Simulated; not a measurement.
# Simulated STM of Cu(310), part 3 of 3

Aim: Tersoff-Hamann images and vacuum spectra of Cu(310).

Plane-wave DFT, PBEsol, built-in PAW (the session's first sound run).

So far, work function, upper face (eV): step 2 (relaxation, PBEsol) 4.44; step 3 (images and spectra, PBEsol) 4.40; step 4 (another functional: hamiltonian.xc = "r2scan") 4.27.

## 5. Another functional: hamiltonian.xc = "rpbe"

This step: plane-wave DFT, RPBE, built-in PAW; Tersoff-Hamann images, but for the change named below.

The geometry is kept and the functional is RPBE; other changes against the main runs: but for the change named below files.

input.yaml reads:

```yaml
crystal:
  lattice:
    - [3.61, 0.0, 0.0]
    - [0.0, 5.70791118, 0.0]
    - [0.0, 0.0, 25.5618667649]
  atoms:
    - { symbol: Cu, position: [0.5, 0.9, 0.3325265748] }
    - { symbol: Cu, position: [0.0, 0.2, 0.3548563648] }
    - { symbol: Cu, position: [0.5, 0.5, 0.3771861548] }
    - { symbol: Cu, position: [0.0, 0.8, 0.3995159449] }
    - { symbol: Cu, position: [0.5, 0.1, 0.4218457349] }
    - { symbol: Cu, position: [0.0, 0.4017624682, 0.441431035] }
    - { symbol: Cu, position: [0.5, 0.7009324948, 0.4642779088] }
    - { symbol: Cu, position: [0.0, 0.001886805, 0.4860834735] }
    - { symbol: Cu, position: [0.5, 0.3030783589, 0.5075773835] }
    - { symbol: Cu, position: [0.0, 0.6008688201, 0.529219907] }
    - { symbol: Cu, position: [0.5, 0.9000892155, 0.5508673097] }
    - { symbol: Cu, position: [0.0, 0.2007727648, 0.5717910497] }
    - { symbol: Cu, position: [0.5, 0.5132534673, 0.5957207678] }
    - { symbol: Cu, position: [0.0, 0.8086602575, 0.6162931917] }
    - { symbol: Cu, position: [0.5, 0.1088381585, 0.6345944017] }
    - { symbol: Cu, position: [0.0, 0.4003708457, 0.6536281171] }
kpoints:
  mp_grid: { grid: [16, 12, 1] }
hamiltonian:
  xc: rpbe
scf:
  occupations: { method: fermi_dirac, width: 0.05 }
  convergence: { dr2_threshold: 1.0e-09 }
  n_extra_bands: 31
efield:
  axis: 3
  dipole_correction: true
  ramp_position: 0.97
  ramp_width: 0.06
output:
  band_densities: [{ e_range: [-0.4, 0] }, { e_range: [0, 0.4] }]
  write_potential: true
  write_density: true
  volumetric_format: npy
```

Started as:

```bash
$ dft run input.yaml --threads 4 --pin off --max-ram 12288MiB --backend cpu --events-out ev --progress --plain --runs-dir out
```

Numbers of over 12 decimals in the logs are rounded to 6 here.

What it wrote:

```text
[...]
Crystal: 16 atoms, lattice volume = 526.717 Å³
Basis set: ecut = 420 eV, 10259 PW (Γ)
Bands: 183, of which v1, the nominal top of the filled ones, is band 152 counted from 1 (151 counted from 0)
Symmetry: 2 space group operations
[...]
k-points: 63 of 192 (time reversal used)
[...]
SCF iter   1: F=—  HF=-106081.833314 eV  |F-HF|=—  |Δ(HF+E_count)|=         —  Δρ=6.44e-3  dr2=1.56e-1  ethr=1.77e-3  p=-0.006 e·Å  D=-2.19e-3 V/Å  ΔV_dip=0.06 eV  dr2_dipole=7.79e-3  V_vac-E_F(+/−)=4.09/4.04 eV  ⟨swp⟩=6.4  Hψ=45811  notcnv=0  defer=862
[...]
SCF iter  13: F=-106081.829519 eV  HF=-106081.829519 eV  |F-HF|=3.13e-9  |Δ(HF+E_count)|=   1.02e-8  Δρ=3.58e-7  dr2=4.36e-10  ethr=1.00e-12  p=-0.007 e·Å  D=-2.28e-3 V/Å  ΔV_dip=0.06 eV  dr2_dipole=5.03e-13  V_vac-E_F(+/−)=4.12/4.06 eV  ⟨swp⟩=14.5  Hψ=55382  notcnv=0
SCF 1 converged in 13 iterations: F = -106081.829519 eV  dr2 = 4.36e-10
[...]
SCF converged after 13 iterations
Free energy (F): -106081.829519 eV
[...]
Internal energy: -106081.789102 eV  (E = F + TS)
E sigma→0 (E₀):  -106081.809310 eV
Entropy (-TS):   -0.040417 eV (-2.526 meV/atom)
Fermi energy:    3.486885 eV
Dipole field:    D = -0.002283 V/Å  (p = -0.006644 e·Å, saw-weighted, corrected)
Work function:   Φ+ = 4.1194 eV   Φ− = 4.0610 eV
[...]
--- Band table (eV; the first three rows and the last of 63) ---
  k-point 0: bands = [... 148 lower, 2.2087, 2.2732, 2.8322, 2.8622, 3.5233, 4.1469, 4.2032, 5.4005, ... 27 higher]
  k-point 1: bands = [... 148 lower, 2.1990, 2.4475, 2.5334, 3.2477, 3.5348, 3.7004, 4.7990, 5.3744, ... 27 higher]
  k-point 2: bands = [... 148 lower, 2.1881, 2.2533, 2.9879, 3.0953, 3.5042, 4.0699, 4.8268, 5.3292, ... 27 higher]
  k-point 62: bands = [... 148 lower, 2.4406, 2.4773, 2.5381, 2.5398, 2.8977, 2.9072, 3.5442, 3.5650, ... 27 higher]
--- Band densities, each state counted as filled ---
  window                                       electrons  max residual (eV)  cut levels
  e_range: [-0.4, 0]                            1.812500             2.4e-6           0
  e_range: [0, 0.4]                             2.364583             1.1e-5           0
```

Wall time 3.9 min (4 threads of Intel Xeon Platinum 8488C (Sapphire Rapids), shared host); peak memory 6.5 GiB.

Numbers from this step:

```yaml
energy_at_zero_smearing: -106081.8093 eV
work_function_upper_face: 4.119 eV
work_function_lower_face: 4.061 eV
dipole_along_the_normal: -0.006644 e·Å
decay_constant_at_minus_0p4_v: 1.146 Å⁻¹
decay_constant_at_plus_0p4_v: 1.023 Å⁻¹
step_between_the_vacuum_levels: 0.05834 eV
```

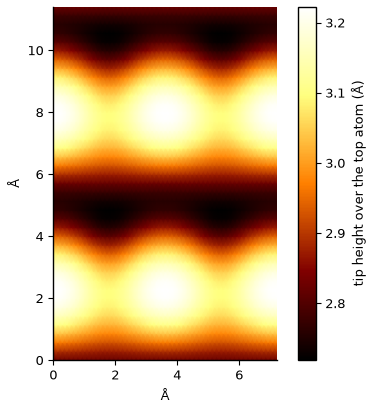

Tip height over the top atom over a1 and a2. Constant current at the density 4.306e-05 e/Å^3, sample bias -0.4 V. The cell is repeated, with its origin at the lower left corner.

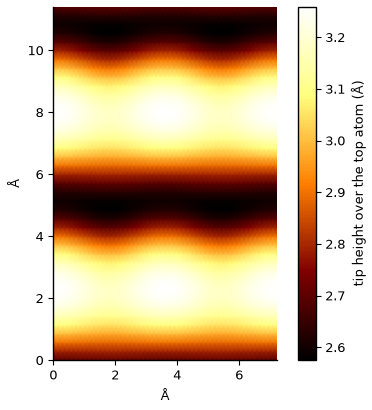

Tip height over the top atom over a1 and a2. Constant current at the density 1.575e-04 e/Å^3, sample bias +0.4 V. The cell is repeated, with its origin at the lower left corner.

The work function comes to 4.12 eV, -0.28 eV from the first level.

## 6. A changed input

This step: plane-wave DFT, PBEsol, built-in PAW; Tersoff-Hamann images.

A run with a changed input: it repeats the earlier run that gave the images with kpoints.mp_grid.grid from [16, 12, 1] to [4, 3, 1]; its output block differs too.

Changes to input.yaml since step 5:

```diff
@@ -23,5 +23,5 @@
 kpoints:
-  mp_grid: { grid: [16, 12, 1] }
+  mp_grid: { grid: [4, 3, 1] }
 hamiltonian:
-  xc: rpbe
+  xc: pbesol
 scf:
```

What it wrote:

```text
[...]
Crystal: 16 atoms, lattice volume = 526.717 Å³
Basis set: ecut = 420 eV, 10259 PW (Γ)
Bands: 183, of which v1, the nominal top of the filled ones, is band 152 counted from 1 (151 counted from 0)
Symmetry: 2 space group operations
[...]
k-points: 6 of 12 (time reversal used)
[...]
SCF iter   1: F=—  HF=-105415.351075 eV  |F-HF|=—  |Δ(HF+E_count)|=         —  Δρ=1.17e-2  dr2=4.59e-1  ethr=1.77e-3  p=-0.006 e·Å  D=-2.19e-3 V/Å  ΔV_dip=0.06 eV  dr2_dipole=7.33e-3  V_vac-E_F(+/−)=4.36/4.30 eV  ⟨swp⟩=6.5  Hψ=4369  notcnv=0  defer=82
[...]
SCF iter  13: F=-105415.272383 eV  HF=-105415.272383 eV  |F-HF|=2.52e-9  |Δ(HF+E_count)|=  4.51e-10  Δρ=2.61e-7  dr2=2.43e-10  ethr=1.00e-12  p=-0.008 e·Å  D=-2.67e-3 V/Å  ΔV_dip=0.07 eV  dr2_dipole=2.31e-16  V_vac-E_F(+/−)=4.39/4.32 eV  ⟨swp⟩=16.3  Hψ=5814  notcnv=0
SCF 1 converged in 13 iterations: F = -105415.272383 eV  dr2 = 2.43e-10
[...]
SCF converged after 13 iterations
Free energy (F): -105415.272383 eV
[...]
Internal energy: -105415.254888 eV  (E = F + TS)
E sigma→0 (E₀):  -105415.263635 eV
Entropy (-TS):   -0.017495 eV (-1.093 meV/atom)
Fermi energy:    3.167935 eV
Dipole field:    D = -0.002673 V/Å  (p = -0.007780 e·Å, saw-weighted, corrected)
Work function:   Φ+ = 4.3900 eV   Φ− = 4.3217 eV
[...]
--- Band table (eV; the first three rows and the last of 6) ---
  k-point 0: bands = [... 148 lower, 1.9815, 2.0209, 2.5774, 2.6089, 3.2554, 3.8771, 3.9336, 5.1809, ... 27 higher]
  k-point 1: bands = [... 148 lower, 1.9409, 2.0843, 2.1811, 3.2986, 3.7514, 4.0801, 5.1112, 5.2299, ... 27 higher]
  k-point 2: bands = [... 148 lower, 2.4269, 2.4349, 2.6115, 2.9759, 3.0711, 3.8758, 3.9311, 4.3718, ... 27 higher]
  k-point 5: bands = [... 148 lower, 2.2244, 2.2337, 2.5611, 2.5644, 2.8133, 2.8315, 3.5237, 3.5397, ... 27 higher]
--- Band densities, each state counted as filled ---
  window                                       electrons  max residual (eV)  cut levels
  e_range: [-0.4, 0]                            1.666667             2.4e-6           0
  e_range: [0, 0.4]                             1.833333             1.2e-5           0
```

Elapsed: 23 s, on 4 threads; peak memory 2.2 GiB.

```tsv
quantity	this run	earlier run	difference
work function, upper face (eV)	4.390	4.396	-0.0063
work function, lower face (eV)	4.322	4.332	-0.010
dipole along the normal (e·Å)	-0.007780	-0.007342	-4.4e-4
decay constant at -0.4 V (Å⁻¹)	1.253	1.192	0.060
corrugation at -0.4 V, setpoint from 3 Å (Å)	0.9046	0.4851	0.42
decay constant at +0.4 V (Å⁻¹)	1.071	1.071	2.0e-4
corrugation at +0.4 V, setpoint from 3 Å (Å)	0.8097	0.6605	0.15
```

What moves beyond 0.01 in its unit (for the dipole 0.5 % and 5e-5 e·Å, for corrugations under 0.1 Å a tenth of their size): corrugation at -0.4 V, setpoint from 3 Å (+0.419 Å), corrugation at +0.4 V, setpoint from 3 Å (+0.149 Å), dipole along the normal (-0.000438 e·Å), decay constant at -0.4 V (+0.0603 Å⁻¹) and work function, lower face (-0.0102 eV).

The change shows in the results, which are not taken further.

## 7. Varying the input

This step: plane-wave DFT, PBEsol, built-in PAW; Tersoff-Hamann images, but for the change named below.

Another changed input: it repeats the earlier run that gave the images with hamiltonian.xc from pbesol to rpbe and kpoints.mp_grid.grid from [16, 12, 1] to [24, 18, 1]; its output block differs too.

Changes to input.yaml since step 6:

```diff
@@ -23,5 +23,5 @@
 kpoints:
-  mp_grid: { grid: [4, 3, 1] }
+  mp_grid: { grid: [24, 18, 1] }
 hamiltonian:
-  xc: pbesol
+  xc: rpbe
 scf:
```

What it wrote:

```text
[...]
Crystal: 16 atoms, lattice volume = 526.717 Å³
Basis set: ecut = 420 eV, 10259 PW (Γ)
Bands: 183, of which v1, the nominal top of the filled ones, is band 152 counted from 1 (151 counted from 0)
Symmetry: 2 space group operations
[...]
k-points: 130 of 432 (time reversal used)
[...]
SCF iter   1: F=—  HF=-106081.833032 eV  |F-HF|=—  |Δ(HF+E_count)|=         —  Δρ=6.41e-3  dr2=1.54e-1  ethr=1.77e-3  p=-0.006 e·Å  D=-2.19e-3 V/Å  ΔV_dip=0.06 eV  dr2_dipole=7.57e-3  V_vac-E_F(+/−)=4.09/4.04 eV  ⟨swp⟩=6.5  Hψ=94757  notcnv=0  defer=1747
[...]
SCF iter  13: F=-106081.829520 eV  HF=-106081.829520 eV  |F-HF|=7.28e-11  |Δ(HF+E_count)|=   7.47e-9  Δρ=4.59e-7  dr2=7.72e-10  ethr=1.00e-12  p=-0.007 e·Å  D=-2.29e-3 V/Å  ΔV_dip=0.06 eV  dr2_dipole=1.42e-12  V_vac-E_F(+/−)=4.12/4.06 eV  ⟨swp⟩=14.0  Hψ=107465  notcnv=0
SCF 1 converged in 13 iterations: F = -106081.829520 eV  dr2 = 7.72e-10
[...]
SCF converged after 13 iterations
Free energy (F): -106081.829520 eV
[...]
Internal energy: -106081.787603 eV  (E = F + TS)
E sigma→0 (E₀):  -106081.808561 eV
Entropy (-TS):   -0.041917 eV (-2.620 meV/atom)
Fermi energy:    3.485310 eV
Dipole field:    D = -0.002288 V/Å  (p = -0.006661 e·Å, saw-weighted, corrected)
Work function:   Φ+ = 4.1211 eV   Φ− = 4.0626 eV
[...]
--- Band table (eV; the first three rows and the last of 130) ---
  k-point 0: bands = [... 148 lower, 2.2080, 2.2727, 2.8319, 2.8617, 3.5230, 4.1464, 4.2027, 5.4002, ... 27 higher]
  k-point 1: bands = [... 148 lower, 2.2029, 2.3677, 2.6035, 3.1219, 3.5427, 3.8091, 4.5861, 5.4037, ... 27 higher]
  k-point 2: bands = [... 148 lower, 2.1942, 2.3863, 2.6436, 3.3168, 3.4510, 3.7499, 5.0075, 5.2141, ... 27 higher]
  k-point 129: bands = [... 148 lower, 2.4402, 2.4768, 2.5377, 2.5394, 2.8970, 2.9067, 3.5436, 3.5643, ... 27 higher]
--- Band densities, each state counted as filled ---
  window                                       electrons  max residual (eV)  cut levels
  e_range: [-0.4, 0]                            1.935185             2.5e-6           0
  e_range: [0, 0.4]                             2.162037             7.3e-6           0
```

It took 8.1 min on 4 threads; peak memory 11 GiB; 32 min of CPU time.

Numbers from this step:

| Quantity | Value |
| --- | --- |
| energy at zero smearing | -106081.8086 eV |
| work function, upper face | 4.121 eV |
| work function, lower face | 4.063 eV |
| dipole along the normal | -0.006661 e·Å |
| decay constant at -0.4 V | 1.136 Å⁻¹ |
| decay constant at +0.4 V | 1.020 Å⁻¹ |
| step between the vacuum levels | 0.05849 eV |

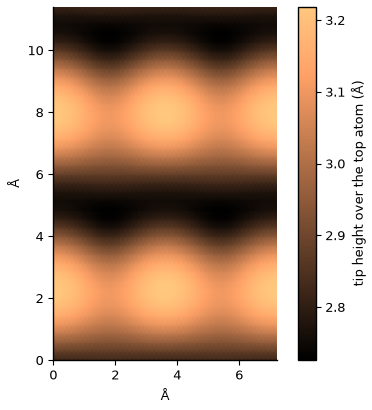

Tip height over the top atom over a1 and a2. Constant current at the density 4.630e-05 e/Å^3, sample bias -0.4 V. The cell is repeated, with its origin at the lower left corner.

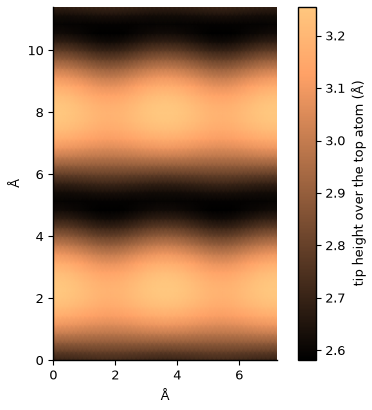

Tip height over the top atom over a1 and a2. Constant current at the density 1.474e-04 e/Å^3, sample bias +0.4 V. The cell is repeated, with its origin at the lower left corner.

```tsv
quantity	this run	earlier run	difference
work function, upper face (eV)	4.121	4.396	-0.28
work function, lower face (eV)	4.063	4.332	-0.27
dipole along the normal (e·Å)	-0.006661	-0.007342	6.8e-4
decay constant at -0.4 V (Å⁻¹)	1.136	1.192	-0.057
corrugation at -0.4 V, setpoint from 3 Å (Å)	0.4964	0.4851	0.011
decay constant at +0.4 V (Å⁻¹)	1.020	1.071	-0.051
corrugation at +0.4 V, setpoint from 3 Å (Å)	0.6787	0.6605	0.018
```

What moves beyond 0.01 in its unit (for the dipole 0.5 % and 5e-5 e·Å, for corrugations under 0.1 Å a tenth of their size): work function, upper face (-0.275 eV), work function, lower face (-0.269 eV), dipole along the normal (+0.000681 e·Å), decay constant at -0.4 V (-0.0565 Å⁻¹) and decay constant at +0.4 V (-0.0506 Å⁻¹), among others.

## 8. What came out

| Item | Value |
| --- | --- |
| work function | 4.40 eV |
| filled states, sample bias -0.05 V, setpoint the mean density at 3 Å | corrugation 0.56 Å, highest over Cu |
| filled states, sample bias -0.05 V, setpoint the mean density at 5 Å | corrugation 0.55 Å, highest over Cu |
| filled states, sample bias -0.4 V, setpoint the mean density at 3 Å | corrugation 0.49 Å, highest over Cu |
| filled states, sample bias -0.4 V, setpoint the mean density at 5 Å | corrugation 0.28 Å, highest over Cu |
| filled states, sample bias -1.2 V, setpoint the mean density at 3 Å | corrugation 0.52 Å, highest over Cu |
| filled states, sample bias -1.2 V, setpoint the mean density at 5 Å | corrugation 0.28 Å, highest over Cu |
| empty states, sample bias +0.05 V, setpoint the mean density at 3 Å | corrugation 0.63 Å, highest over Cu |
| empty states, sample bias +0.05 V, setpoint the mean density at 5 Å | corrugation 0.28 Å, highest over Cu |
| empty states, sample bias +0.4 V, setpoint the mean density at 3 Å | corrugation 0.66 Å, highest over Cu |
| empty states, sample bias +0.4 V, setpoint the mean density at 5 Å | corrugation 0.32 Å, highest over Cu |
| empty states, sample bias +1.2 V, setpoint the mean density at 3 Å | corrugation 0.58 Å, highest over Cu |
| empty states, sample bias +1.2 V, setpoint the mean density at 5 Å | corrugation 0.29 Å, highest over Cu |

**Reading.** The bright spots lie over Cu in the filled states and over Cu in the empty states, with corrugations from 0.28 to 0.66 Å. Between 3 and 5 Å the density falls as exp(−2κz) with κ from 1.05 to 1.25 Å⁻¹, so the current drops by a factor of 8.2 to 12 per ångström. On this stepped face the corrugation is mostly the profile of the step. Windows of 0.1 eV or less hold few states of the mesh, so their images are sensitive to sampling. The Tersoff-Hamann model takes an s-wave tip and leaves out forces between tip and sample. The in-plane cell was held at the value typed in, not relaxed.

[Logs are printed without paths, hosts, clocks, repeated set-up lines and the standing remarks that a program may print on its own settings, such as how far it seeks lower states.]

[Hosts, paths, dates, database ids (printed as entryN), source tags and the programs' standing remarks are cut or masked in the printed files.]
